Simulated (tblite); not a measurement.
**Geometry relaxation of C$_{2}$H$_{7}$FS$_{2}$Si (part 1 of 2)**

C$_{2}$H$_{7}$FS$_{2}$Si, SMILES FCSCS[SiH3], computed with GFN2-xTB geometry optimisation, gas phase (tblite 0.8.0).

It belongs to a series of runs on one base structure; here: S inserted into a C-C bond.

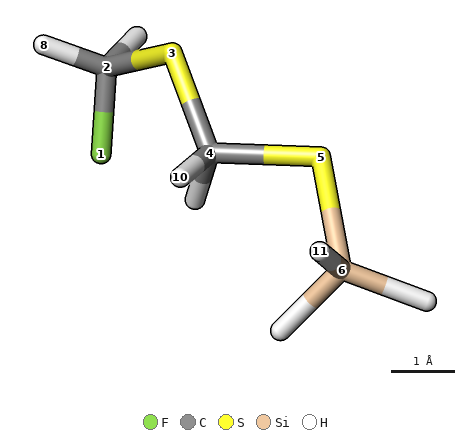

Figure 1. The input geometry (stick view, seen at a tilt; atoms are numbered from 1 in the order of the input). Bond lengths as drawn: C–F 1.41 Å, C–H 1.10 to 1.12 Å, C–S 1.78 to 1.83 Å, H–Si 1.46 to 1.47 Å and S–Si 2.15 Å.

### The input
```
{"job": {"kind": "relax", "xc": "GFN2-xTB", "basis": "xTB"}, "charge": 0, "multiplicity": 1}
F     -2.291100    -1.508500    -0.048500
C     -2.957200    -0.326300    -0.415100
S     -1.729300     1.021700    -0.302200
C     -0.158100     0.278200     0.086800
S      1.195900     0.824700    -0.973600
Si     2.996200     0.256200     0.055800
H     -3.314300    -0.379600    -1.450400
H     -3.739400    -0.142500     0.343100
H     -0.228500    -0.831500    -0.012100
H      0.186100     0.464000     1.134800
H      3.215300     1.264000     1.089000
H      4.124600     0.090000    -0.855100
H      2.695600    -1.009900     0.746100
```

The first line tells a small driver script what to run in tblite; the rest is the geometry in Å.

Hardware: 1 CPU thread, shared host.

Launch command:
```bash
OMP_NUM_THREADS=1 python <driver script> task.json out
```

### What the program printed
```
step      E/eV     max force
  0    -565.82896    2.291
  1    -565.97845    0.683
  2    -566.01933    0.471
  3    -566.04312    0.418
  4    -566.06191    0.301
  5    -566.06805    0.215
  6    -566.07357    0.183
  7    -566.07811    0.213
  8    -566.08294    0.222
  9    -566.08657    0.193
 10    -566.08897    0.134
 11    -566.09046    0.118
 12    -566.09181    0.111
 13    -566.09352    0.153
 14    -566.09571    0.160
 15    -566.09802    0.124
 16    -566.09997    0.102
 17    -566.10151    0.105
 18    -566.10306    0.121
 19    -566.10488    0.119
 20    -566.10674    0.122
 21    -566.10886    0.145
 22    -566.11200    0.200
 23    -566.11714    0.276
 24    -566.12482    0.339
 25    -566.13526    0.322
 26    -566.14830    0.241
 27    -566.16042    0.269
 28    -566.17148    0.341
 29    -566.17256    0.500
 30    -566.19141    0.253
 31    -566.20113    0.248
 32    -566.21386    0.201
 33    -566.21692    0.202
 34    -566.22547    0.158
 35    -566.22911    0.183
 36    -566.23733    0.240
 37    -566.24669    0.305
 38    -566.26054    0.332
 39    -566.27381    0.323
 40    -566.27331    0.601
 41    -566.29106    0.404
 42    -566.29890    0.221
 43    -566.30691    0.174
 44    -566.32056    0.257
 45    -566.32684    0.244
 46    -566.33514    0.208
 47    -566.34261    0.228
 48    -566.34852    0.246
 49    -566.35251    0.309
 50    -566.35843    0.173
 51    -566.36141    0.164
 52    -566.36386    0.159
 53    -566.36771    0.143
 54    -566.37257    0.156
 55    -566.37621    0.111
 56    -566.37745    0.077
 57    -566.37785    0.081
 58    -566.37833    0.074
 59    -566.37896    0.061
 60    -566.37967    0.052
 61    -566.37996    0.060
 62    -566.38052    0.054
 63    -566.38126    0.067
 64    -566.38230    0.070
 65    -566.38336    0.072
 66    -566.38417    0.064
 67    -566.38478    0.054
 68    -566.38549    0.070
 69    -566.38661    0.095
 70    -566.38818    0.114
 71    -566.38970    0.106
 72    -566.39067    0.076
 73    -566.39113    0.054
 74    -566.39152    0.057
 75    -566.39213    0.073
 76    -566.39283    0.074
 77    -566.39334    0.046
 78    -566.39358    0.030
 79    -566.39372    0.035
 80    -566.39387    0.035
 81    -566.39407    0.033
 82    -566.39429    0.033
 83    -566.39445    0.029
 84    -566.39455    0.023
 85    -566.39462    0.023
 86    -566.39470    0.020
 87    -566.39479    0.024
 88    -566.39487    0.021
 89    -566.39493    0.020
 90    -566.39497    0.018
 91    -566.39502    0.015
 92    -566.39506    0.020
 93    -566.39511    0.015
 94    -566.39515    0.014
 95    -566.39519    0.015
 96    -566.39523    0.016
 97    -566.39528    0.019
 98    -566.39532    0.015
 99    -566.39535    0.014
100    -566.39539    0.016
101    -566.39544    0.023
102    -566.39555    0.035
103    -566.39577    0.052
104    -566.39614    0.064
105    -566.39666    0.059
106    -566.39726    0.064
107    -566.39786    0.070
108    -566.39846    0.063
109    -566.39920    0.052
110    -566.39964    0.053
111    -566.39959    0.078
112    -566.40019    0.029
113    -566.40026    0.023
114    -566.40037    0.021
115    -566.40051    0.027
116    -566.40074    0.038
117    -566.40110    0.047
118    -566.40148    0.043
119    -566.40158    0.069
120    -566.40193    0.049
121    -566.40217    0.049
122    -566.40360    0.082
123    -566.40493    0.091
124    -566.40677    0.161
125    -566.40524    0.236
126    -566.41006    0.159
127    -566.41166    0.113
128    -566.41333    0.196
129    -566.41501    0.074
130    -566.41565    0.063
131    -566.41661    0.098
132    -566.41770    0.091
133    -566.42072    0.098
134    -566.42390    0.225
135    -566.42913    0.198
136    -566.43247    0.450
137    -566.43619    0.416
138    -566.44067    0.357
139    -566.44934    0.221
140    -566.45335    0.377
141    -566.45947    0.348
142    -566.47033    0.183
143    -566.47103    0.391
144    -566.47517    0.328
145    -566.47324    0.351
146    -566.47961    0.201
147    -566.47855    0.234
148    -566.48165    0.112
149    -566.48246    0.125
150    -566.48436    0.146
151    -566.48757    0.146
152    -566.49099    0.107
153    -566.49263    0.089
154    -566.49396    0.083
155    -566.49408    0.174
156    -566.49513    0.088
157    -566.49546    0.052
158    -566.49584    0.044
159    -566.49613    0.035
160    -566.49626    0.036
161    -566.49640    0.027
162    -566.49648    0.024
163    -566.49653    0.016
164    -566.49657    0.014
165    -566.49660    0.012
166    -566.49662    0.015
167    -566.49665    0.018
168    -566.49668    0.014
169    -566.49671    0.014
170    -566.49676    0.021
171    -566.49686    0.032
172    -566.49705    0.044
173    -566.49735    0.051
174    -566.49766    0.039
175    -566.49787    0.026
176    -566.49791    0.015
177    -566.49795    0.012
178    -566.49796    0.011
179    -566.49799    0.005
```

### Trajectory as extended XYZ (Å, eV, eV/Å), 17 of the 180 frames kept, from step=0 to step=179
```
13
Properties=species:S:1:pos:R:3:forces:R:3 step=0 energy=-565.82896
F    -2.2911   -1.5085   -0.0485   -1.1530   0.7890  -0.5760
C    -2.9572   -0.3263   -0.4151    0.9530  -1.2080   0.7480
S    -1.7293    1.0217   -0.3022   -0.1550   1.3170  -0.0130
C    -0.1581    0.2782    0.0868    0.8390  -1.6950   1.2930
S     1.1959    0.8247   -0.9736    0.3440   0.3500  -0.9270
Si    2.9962    0.2562    0.0558   -0.0040  -0.3460   0.5090
H    -3.3143   -0.3796   -1.4504    0.0140  -0.2850   0.3260
H    -3.7394   -0.1425    0.3431    0.2100  -0.1340  -0.4510
H    -0.2285   -0.8315   -0.0121   -0.1080   0.7170  -0.0640
H     0.1861    0.4640    1.1348   -0.6620   0.1680  -0.5920
H     3.2153    1.2640    1.0890    0.0520   0.0560  -0.0540
H     4.1246    0.0900   -0.8551   -0.3390   0.1380  -0.0340
H     2.6956   -1.0099    0.7461    0.0100   0.1330  -0.1630
13
Properties=species:S:1:pos:R:3:forces:R:3 step=11 energy=-566.09046
F    -2.3506   -1.5396   -0.0703    0.0230   0.0160   0.0280
C    -2.8913   -0.3437   -0.3916    0.0530   0.1050  -0.0120
S    -1.6972    1.0683   -0.2607    0.0510   0.0340   0.0150
C    -0.1130    0.2443    0.0988   -0.0310   0.0130  -0.0200
S     1.2244    0.7863   -1.0314   -0.0260  -0.0170  -0.0020
Si    2.9671    0.2413    0.1104   -0.0400   0.0240  -0.0490
H    -3.2549   -0.3911   -1.4201    0.0140  -0.0370  -0.0190
H    -3.6945   -0.1231    0.3146   -0.0490  -0.0580  -0.0250
H    -0.2482   -0.8242   -0.0275   -0.0120  -0.0560   0.0360
H     0.1455    0.4948    1.1235    0.0910  -0.0120   0.0110
H     3.2217    1.2868    1.0950   -0.0430  -0.0290   0.0290
H     4.0199    0.1387   -0.8814   -0.0200   0.0210  -0.0320
H     2.6666   -1.0382    0.7391   -0.0110  -0.0050   0.0390
13
Properties=species:S:1:pos:R:3:forces:R:3 step=22 energy=-566.11200
F    -2.3049   -1.5052   -0.0240   -0.1940   0.0450   0.0210
C    -2.8511   -0.3220   -0.3962    0.0130   0.0160  -0.0170
S    -1.6801    1.0878   -0.1619    0.0470  -0.0040   0.0700
C    -0.0958    0.2300    0.1107   -0.0890   0.0000   0.0550
S     1.1949    0.7149   -1.0954   -0.1120  -0.0530   0.1230
Si    2.9201    0.2388    0.0873   -0.0030  -0.0170   0.0010
H    -3.1437   -0.3912   -1.4472    0.0980  -0.0190  -0.0130
H    -3.7171   -0.1105    0.2389    0.0590  -0.0830  -0.0210
H    -0.2721   -0.8409    0.0240    0.0720   0.1090  -0.0020
H     0.2271    0.4853    1.1207    0.0260   0.0030  -0.1340
H     3.1229    1.2508    1.1167   -0.0300   0.0790  -0.0310
H     3.9495    0.1923   -0.9274    0.1000  -0.0140   0.0090
H     2.6459   -1.0296    0.7526    0.0150  -0.0620  -0.0610
13
Properties=species:S:1:pos:R:3:forces:R:3 step=34 energy=-566.22547
F    -2.4539   -1.4865    0.1487   -0.0490   0.0720   0.0170
C    -2.7561   -0.2808   -0.4012    0.0180   0.1110  -0.0930
S    -1.6888    1.0583    0.2477   -0.0880  -0.0840   0.0160
C    -0.0941    0.2089    0.2155    0.0660  -0.0040   0.0020
S     1.0442    0.5449   -1.1928   -0.0810  -0.0620   0.1210
Si    2.8158    0.2151   -0.0165    0.0580   0.0400  -0.0210
H    -2.6113   -0.3474   -1.4821   -0.0140  -0.1040  -0.0090
H    -3.7896   -0.0364   -0.1381    0.1020   0.0480  -0.0470
H    -0.3015   -0.8570    0.2321    0.0800  -0.0070   0.0570
H     0.4221    0.5208    1.1197   -0.0980  -0.0420   0.0600
H     2.7745    1.2745    0.9930    0.0720  -0.0920  -0.0260
H     3.9443    0.2959   -0.9223   -0.0680   0.0340  -0.0500
H     2.6899   -1.1097    0.5949    0.0020   0.0910  -0.0260
13
Properties=species:S:1:pos:R:3:forces:R:3 step=45 energy=-566.32684
F    -2.7945   -1.4002    0.2170   -0.0180  -0.0880  -0.0600
C    -2.6716   -0.2443   -0.4910    0.0370   0.0880   0.0840
S    -1.6924    0.9623    0.4464   -0.2400   0.0000   0.0430
C    -0.1079    0.1093    0.4557    0.0150   0.1150  -0.1980
S     0.8528    0.4169   -1.0837    0.0810  -0.0260   0.0530
Si    2.7662    0.2368   -0.1341    0.0920   0.0870  -0.0080
H    -2.1726   -0.4692   -1.4382   -0.0560   0.0130   0.0410
H    -3.6691    0.1832   -0.6190    0.0600  -0.0330  -0.0900
H    -0.2523   -0.9651    0.5481   -0.0850   0.0920   0.1400
H     0.4232    0.5322    1.3041    0.0620  -0.1400   0.0090
H     2.7692    1.2613    0.9087    0.0300  -0.0650   0.0110
H     3.7800    0.4887   -1.1396   -0.0860  -0.0620  -0.0540
H     2.7647   -1.1114    0.4243    0.1090   0.0200   0.0270
13
Properties=species:S:1:pos:R:3:forces:R:3 step=56 energy=-566.37745
F    -3.0448   -1.3610    0.1315    0.0540  -0.0490  -0.0260
C    -2.6507   -0.2413   -0.5370   -0.0150   0.0480   0.0100
S    -1.7744    0.9068    0.5577   -0.0020   0.0050  -0.0160
C    -0.1589    0.0934    0.5860   -0.0090   0.0130   0.0090
S     0.7963    0.3638   -0.9601   -0.0180  -0.0420   0.0360
Si    2.7942    0.2605   -0.1812    0.0270  -0.0170  -0.0080
H    -1.9895   -0.5402   -1.3550   -0.0140   0.0190   0.0310
H    -3.5477    0.2648   -0.8977    0.0010   0.0150  -0.0180
H    -0.3136   -0.9722    0.7386    0.0210  -0.0120  -0.0280
H     0.3859    0.5228    1.4210    0.0010   0.0240   0.0270
H     2.9086    1.2482    0.8864   -0.0370   0.0040  -0.0240
H     3.6178    0.5413   -1.3407   -0.0240   0.0000  -0.0020
H     2.9724   -1.0865    0.3493    0.0130  -0.0060   0.0090
13
Properties=species:S:1:pos:R:3:forces:R:3 step=67 energy=-566.38478
F    -2.9778   -1.3756    0.0917    0.0400  -0.0160  -0.0230
C    -2.6281   -0.2212   -0.5422    0.0140   0.0110  -0.0170
S    -1.7745    0.9177    0.5753   -0.0040  -0.0030   0.0230
C    -0.1656    0.0904    0.6098   -0.0140  -0.0170   0.0400
S     0.7742    0.2984   -0.9521   -0.0140  -0.0170  -0.0020
Si    2.7808    0.2385   -0.1961   -0.0150   0.0140   0.0220
H    -1.9503   -0.4668   -1.3633   -0.0330  -0.0320  -0.0280
H    -3.5416    0.2604   -0.8927   -0.0090   0.0330   0.0030
H    -0.3210   -0.9729    0.7770   -0.0390  -0.0010   0.0350
H     0.3807    0.5320    1.4388    0.0380   0.0120  -0.0350
H     2.8328    1.2429    0.8590    0.0320   0.0300  -0.0030
H     3.5680    0.5436   -1.3746    0.0050  -0.0190   0.0250
H     3.0180   -1.0869    0.3679    0.0000   0.0060  -0.0400
13
Properties=species:S:1:pos:R:3:forces:R:3 step=78 energy=-566.39358
F    -2.8863   -1.3955   -0.0064   -0.0060  -0.0050   0.0080
C    -2.5932   -0.1931   -0.5739    0.0050   0.0160  -0.0170
S    -1.7772    0.9158    0.6026   -0.0170  -0.0190   0.0110
C    -0.1822    0.0654    0.6794    0.0050  -0.0180  -0.0040
S     0.7284    0.1628   -0.9098    0.0030   0.0070  -0.0120
Si    2.7535    0.2346   -0.2120    0.0250  -0.0100  -0.0020
H    -1.9215   -0.3699   -1.4179    0.0060   0.0040  -0.0010
H    -3.5266    0.2767   -0.8860   -0.0250   0.0090   0.0130
H    -0.3595   -0.9813    0.9163   -0.0100  -0.0070   0.0120
H     0.3896    0.5473    1.4678   -0.0060   0.0070  -0.0230
H     2.7985    1.2715    0.8112    0.0070   0.0070  -0.0030
H     3.4951    0.5388   -1.4190    0.0080   0.0130  -0.0110
H     3.0771   -1.0727    0.3464    0.0040  -0.0030   0.0280
```

Time and hardware: the GFN2-xTB geometry optimisation behind this (13 atoms in its input) took 1.4 s of wall time on one thread of Arm Neoverse V1, with a peak memory of 0.18 GiB. The machine was shared with other jobs, which can slow a run.
